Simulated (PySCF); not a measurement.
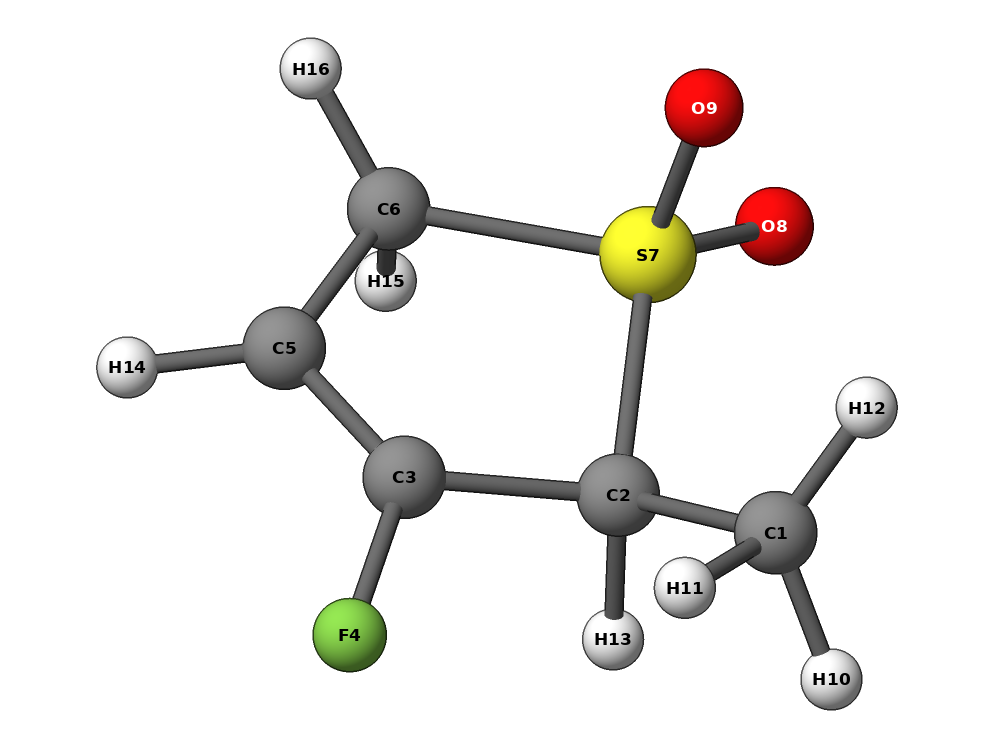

The questions are on isotropic NMR shieldings of the H atoms. Geometry: a frame of a GFN2-xTB molecular-dynamics simulation, not a minimum. Level of theory: GIAO PBE0/pcSseg-1 NMR shielding, non-relativistic, gas phase (PySCF 2.14.0).

Which H atom is the most shielded (lowest chemical shift)?

H10 (29.50 ppm).

Which H atom is the least shielded (highest chemical shift)?

H13 (26.06 ppm).

How wide is the range of H shifts?

3.44 ppm.

List the isotropic NMR shieldings of the H atoms.

```json
{"atom": "H10", "σ (ppm)": "29.50"}
{"atom": "H11", "σ (ppm)": "29.06"}
{"atom": "H12", "σ (ppm)": "28.98"}
{"atom": "H13", "σ (ppm)": "26.06"}
{"atom": "H14", "σ (ppm)": "26.55"}
{"atom": "H15", "σ (ppm)": "27.63"}
{"atom": "H16", "σ (ppm)": "27.06"}
```

Time and hardware: the PBE0/pcSseg-1 NMR shielding run behind this (16 atoms in its input) took 82 s on one thread (processor not recorded).
